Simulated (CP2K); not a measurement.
# PM6 run of AlCl (aluminium monochloride)

What is the vertical singlet–triplet gap of AlCl (aluminium monochloride) at PM6? 

The calculation is run with CP2K 2026.2.

### 1 The system as given

AlCl has 2 atoms, charge 0, and is taken as a singlet. SMILES: `[Al][Cl]`. Geometry: the measured bond length.

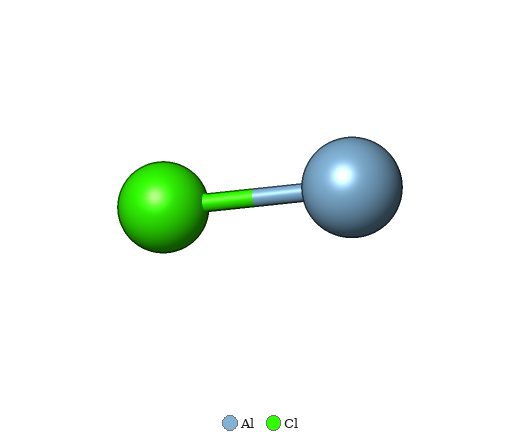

The structure, seen from a chosen angle (aluminium light blue, chlorine green).

### 2 The energy at PM6

Input file molecule.inp:

```
&GLOBAL
  PROJECT_NAME molecule
  RUN_TYPE ENERGY
  PRINT_LEVEL MEDIUM
&END GLOBAL

&FORCE_EVAL
  METHOD Quickstep
  &DFT
    CHARGE 0
    MULTIPLICITY 1
    &QS
      METHOD PM6
      EPS_DEFAULT 1.0E-10
      &SE
        &COULOMB
          CUTOFF [angstrom] 50
          RC_RANGE [angstrom] 0
        &END COULOMB
        &EXCHANGE
          CUTOFF [angstrom] 50
          RC_RANGE [angstrom] 0
        &END EXCHANGE
      &END SE
    &END QS
    ! no periodic images
    &POISSON
      PERIODIC NONE
      POISSON_SOLVER ANALYTIC
    &END POISSON
    ! SCF settings
    &SCF
      SCF_GUESS ATOMIC
      EPS_SCF 1.0E-06
      MAX_SCF 150
      ADDED_MOS 4
      &DIAGONALIZATION
        ALGORITHM STANDARD
      &END DIAGONALIZATION
      &MIXING
        METHOD DIRECT_P_MIXING
        ALPHA 0.4
      &END MIXING
    &END SCF
    ! extra output
    &PRINT
      &MOMENTS
        PERIODIC F
        REFERENCE COM
        MAX_MOMENT 1
      &END MOMENTS
      &MO ON
        ENERGIES T
        OCCUPATION_NUMBERS T
        NDIGITS 6
        &EACH
          QS_SCF 0
        &END EACH
        ADD_LAST NUMERIC
      &END MO
      &HIRSHFELD OFF
      &END HIRSHFELD
    &END PRINT
  &END DFT
  &SUBSYS
    &CELL
      ABC [angstrom] 10 10 12.1
      PERIODIC NONE
    &END CELL
    &COORD
      Al     5.000000     5.000000     4.984944
      Cl     5.000000     5.000000     7.115056
    &END COORD
  &END SUBSYS
&END FORCE_EVAL
```

Started as:

```
OMP_NUM_THREADS=1 cp2k.psmp -i molecule.inp -o molecule.out
```

The program printed:

```text
CP2K| version string:                                       CP2K version 2026.2
[...]
 GLOBAL| Method name                                                        CP2K
[...]
 GLOBAL| Run type                                                         ENERGY
[...]
                             - Atoms:                                          2
[...]
                             - Spherical basis functions:                     18
[...]
 Number of electrons:                                                         10
[...]
     1 P_Mix/Diag. 0.40E+00    0.0     1.19980691       -10.1920360028 -1.02E+01
[...]
    14 DIIS/Diag.  0.17E-06    0.0     0.00000038       -11.2734515875 -1.74E-11
  *** SCF run converged in    14 steps ***
  Core-core repulsion energy [eV]:                            115.36564277994911
  Core Hamiltonian energy [eV]:                              -488.12194447322975
  Two-electron integral energy [eV]:                          131.98016631659269
  Electronic energy [eV]:                                    -422.13186131493347
  Total energy [eV]:                                         -306.76621853498432
  Atomic reference energy [eV]:                               305.67553865518153
  Heat of formation [kcal/mol]:                               -25.15167753024474
[...]
 SE_DIPOLE| Moment [Debye]          0.00000000      -0.00000000       2.36322624
 SE_DIPOLE| Derivative [a.u.]       0.00000000       0.00000000       0.00000000
 ENERGY| Total FORCE_EVAL ( QS ) energy [hartree]            -11.273451587471257
[...]
```

Wall time 0.91 s (1 thread of Intel Xeon Platinum 8375C at 2.90GHz (Ice Lake), shared host); peak memory 0.19 GiB.

### 3 The triplet at the same level

Input file job.inp:

```
&GLOBAL
 PROJECT_NAME job
 RUN_TYPE ENERGY
 PRINT_LEVEL MEDIUM
&END GLOBAL
&FORCE_EVAL
 METHOD QUICKSTEP
 &DFT
  MULTIPLICITY 3
  UNRESTRICTED_KOHN_SHAM T
  # Quickstep
  &QS
   METHOD PM6
   EPS_DEFAULT 1.0E-10
   &SE
    &COULOMB
     CUTOFF [angstrom] 50
     RC_RANGE [angstrom] 0
    &END COULOMB
    &EXCHANGE
     CUTOFF [angstrom] 50
     RC_RANGE [angstrom] 0
    &END EXCHANGE
   &END SE
  &END QS
  &POISSON
   PERIODIC NONE
   POISSON_SOLVER ANALYTIC
  &END POISSON
  # SCF settings
  &SCF
   SCF_GUESS ATOMIC
   EPS_SCF 1.0E-06
   MAX_SCF 150
   ADDED_MOS 4
   &DIAGONALIZATION
    ALGORITHM STANDARD
   &END DIAGONALIZATION
   &MIXING
    METHOD DIRECT_P_MIXING
    ALPHA 0.4
   &END MIXING
  &END SCF
  # extra output
  &PRINT
   &MOMENTS
    PERIODIC F
    REFERENCE COM
    MAX_MOMENT 1
   &END MOMENTS
   &MO ON
    ENERGIES T
    OCCUPATION_NUMBERS T
    NDIGITS 6
    &EACH
     QS_SCF 0
    &END EACH
    ADD_LAST NUMERIC
   &END MO
   &HIRSHFELD OFF
   &END HIRSHFELD
  &END PRINT
 &END DFT
 &SUBSYS
  # box in angstrom
  &CELL
   ABC 10 10 12.1
   PERIODIC NONE
  &END CELL
  &COORD
   Al     5.000000     5.000000     4.984944
   Cl     5.000000     5.000000     7.115056
  &END COORD
 &END SUBSYS
&END FORCE_EVAL
```

Started as:

```
OMP_NUM_THREADS=1 cp2k.psmp job.inp > job.out
```

The program printed:

```text
CP2K| version string:                                       CP2K version 2026.2
[...]
 GLOBAL| Method name                                                        CP2K
[...]
 GLOBAL| Run type                                                         ENERGY
[...]
                             - Atoms:                                          2
[...]
                             - Spherical basis functions:                     18
[...]
 Number of electrons:                                                          6
[...]
     1 P_Mix/Diag. 0.40E+00    0.0     0.59990345       -10.1920360028 -1.02E+01
[...]
    16 DIIS/Diag.  0.13E-06    0.0     0.00000029       -11.1514057190 -1.45E-11
  *** SCF run converged in    16 steps ***
  Core-core repulsion energy [eV]:                            115.36564277994911
  Core Hamiltonian energy [eV]:                              -480.91026289593037
  Two-electron integral energy [eV]:                          124.19887711100527
  Electronic energy [eV]:                                    -418.81082434042776
  Total energy [eV]:                                         -303.44518156047860
  Atomic reference energy [eV]:                               305.67553865518153
  Heat of formation [kcal/mol]:                                51.43326053965978
[...]
 SE_DIPOLE| Moment [Debye]          0.00000000      -0.00000000       2.60164357
 SE_DIPOLE| Derivative [a.u.]       0.00000000       0.00000000       0.00000000
 ENERGY| Total FORCE_EVAL ( QS ) energy [hartree]            -11.151405719021037
[...]
```

Run time: 0.93 s. Hardware: 1 thread of Intel Xeon Platinum 8375C at 2.90GHz (Ice Lake), shared host; peak memory 0.19 GiB.

### 4 What came out

Level: PM6.

| quantity | value |
| --- | --- |
| singlet: total energy | -11.27345 Eh |
| singlet: dipole moment | 2.36 D |
| singlet: HOMO energy | -10.04 eV |
| singlet: LUMO energy | 0.49 eV |
| singlet: HOMO–LUMO gap | 10.53 eV |
| singlet: heat of formation | -25.2 kcal/mol |
| triplet: total energy | -11.15141 Eh |
| triplet: dipole moment | 2.60 D |
| triplet: HOMO energy (highest over α and β) | -6.85 eV |
| triplet: LUMO energy (lowest over α and β) | -2.77 eV |
| triplet: heat of formation | 51.4 kcal/mol |
| vertical energy of the triplet above the singlet | 3.321 eV |

**Reading.** At this shape the triplet lies 3.32 eV (77 kcal/mol) above the singlet.
